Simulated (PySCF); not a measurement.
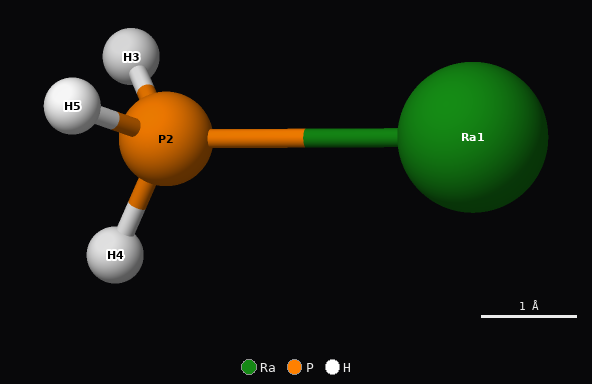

**Figure 1.** The structure as given in the input (ball-and-stick view, seen at a tilt; atoms are numbered from 1 in the order of the input). Sticks mark near contacts. Bond lengths as drawn: H–P 1.42 Å and P–Ra 3.38 Å.

## RaPH₃: one change and its effect

System: RaPH₃, charge +2.
Method of the first run: RKS CAM-B3LYP, Ra CRENBL with ECP78, P def2-SVP, H def2-SVP; non-relativistic Hamiltonian with a scalar-relativistic core potential; density fitting (PySCF 2.14.0).

Text and figures count atoms from 1; the logs count them from 0 in places.

### Input file, the first run
```python
mol = gto.M(atom='''
Ra    -0.00000    -0.00000    -0.47292
P      0.00000     0.00000     2.90535
H      1.25574    -0.00000     3.56542
H     -0.62787     1.08750     3.56542
H     -0.62787    -1.08750     3.56542''',
    basis={'Ra': 'CRENBL', 'P': 'def2-SVP', 'H': 'def2-SVP'},
    ecp={'Ra': 'CRENBL'},
    charge=2, spin=0)
mf = dft.RKS(mol, xc='CAMB3LYP')
mf.grids.atom_grid = (75, 302)  # f atoms: at least (60, 302), unpruned
mf = mf.density_fit()  # Ra AutoAux, P def2-universal-JKFIT, H def2-universal-JKFIT
mf.conv_tol = 1e-08; mf.max_cycle = 55
mf.kernel(dm0)
```

The script is an equivalent of the set-up of the self-consistent field. The run itself was carried out by a driver, which started from the orbitals of the step before it where there was one and computed the further properties.

Command:
```bash
OMP_NUM_THREADS=2 python <driver script>
```

Hardware: 2 threads of Arm Neoverse V2, 24 GiB of memory available, shared host.

### Output (the first run)
```
init E= -366.55624433708
  HOMO = -0.659187066764403  LUMO = -0.357141866748248  gap/eV = 8.21907
cycle= 1 E= -366.556926070679  delta_E= -0.000682  |g|= 0.00602  |ddm|= 0.614
  HOMO = -0.65977116448402  LUMO = -0.358907280039312  gap/eV = 8.18692
cycle= 2 E= -366.556945316861  delta_E= -1.92e-05  |g|= 0.00116  |ddm|= 0.0613
  HOMO = -0.659883055892912  LUMO = -0.358890887775456  gap/eV = 8.19041
cycle= 3 E= -366.556946190717  delta_E= -8.74e-07  |g|= 0.000376  |ddm|= 0.00914
  HOMO = -0.659962172012015  LUMO = -0.358947747191314  gap/eV = 8.19102
cycle= 4 E= -366.556946252014  delta_E= -6.13e-08  |g|= 9.28e-05  |ddm|= 0.00407
  HOMO = -0.659947697823007  LUMO = -0.358951562939063  gap/eV = 8.19052
cycle= 5 E= -366.556946255753  delta_E= -3.74e-09  |g|= 1.49e-05  |ddm|= 0.000846
  HOMO = -0.659951746892048  LUMO = -0.358949942900935  gap/eV = 8.19068
Extra cycle  E= -366.556946255958  delta_E= -2.05e-10  |g|= 6.31e-06  |ddm|= 0.000353
converged SCF energy = -366.556946255958
```

The input of the second run differs as follows (lines with − go, lines with + come):
```diff
-mf = dft.RKS(mol, xc='CAMB3LYP')
+mf = dft.RKS(mol, xc='PBE_R,PBE')
```

What does this change do to the results?

The total energies belong to different methods, so their difference says nothing on which is more stable or more accurate. The largest force goes from 0.202 to 0.296 eV/Å. The HOMO goes from −17.96 to −15.60 eV. The LUMO goes from −9.77 to −11.04 eV. The functional changes from CAMB3LYP to PBE_R,PBE. Exact exchange removes part of the self-interaction error of semilocal functionals, which pushes filled and empty levels apart. The SCF takes 6 iterations against 5.

### Output (the second run)
```
init E= -366.553074436447
  HOMO = -0.572338367922342  LUMO = -0.406859293551593  gap/eV = 4.50291
cycle= 1 E= -366.553995288897  delta_E= -0.000921  |g|= 0.0112  |ddm|= 0.651
  HOMO = -0.574907324203885  LUMO = -0.405300101049925  gap/eV = 4.61525
cycle= 2 E= -366.553996702687  delta_E= -1.41e-06  |g|= 0.0103  |ddm|= 0.17
  HOMO = -0.572968669334124  LUMO = -0.405711780893461  gap/eV = 4.55129
cycle= 3 E= -366.554033862058  delta_E= -3.72e-05  |g|= 0.00154  |ddm|= 0.0848
  HOMO = -0.573261401600931  LUMO = -0.405848087442863  gap/eV = 4.55555
cycle= 4 E= -366.554034693831  delta_E= -8.32e-07  |g|= 0.00023  |ddm|= 0.00498
  HOMO = -0.573273643343185  LUMO = -0.405829610809445  gap/eV = 4.55638
cycle= 5 E= -366.554034718004  delta_E= -2.42e-08  |g|= 4.25e-05  |ddm|= 0.00255
  HOMO = -0.573276091114053  LUMO = -0.405829046632671  gap/eV = 4.55647
cycle= 6 E= -366.554034718617  delta_E= -6.13e-10  |g|= 6.05e-06  |ddm|= 0.000169
  HOMO = -0.573274827683782  LUMO = -0.405829641019017  gap/eV = 4.55642
Extra cycle  E= -366.554034718621  delta_E= -4.04e-12  |g|= 5.25e-06  |ddm|= 4.47e-05
converged SCF energy = -366.554034718621
```

### The two runs side by side

| quantity | the first run | the second run |
| --- | --- | --- |
| outcome | converged | converged |
| total energy (hartree) | −366.556946 | −366.554035 |
| HOMO (eV) | −17.96 | −15.60 |
| LUMO (eV) | −9.77 | −11.04 |
| largest force (eV/Å) | 0.202 | 0.296 |
| SCF iterations | 5 | 6 |
| basis functions | 73 | 73 |
| wall time (shared host) | 1.8 s | 1.6 s |
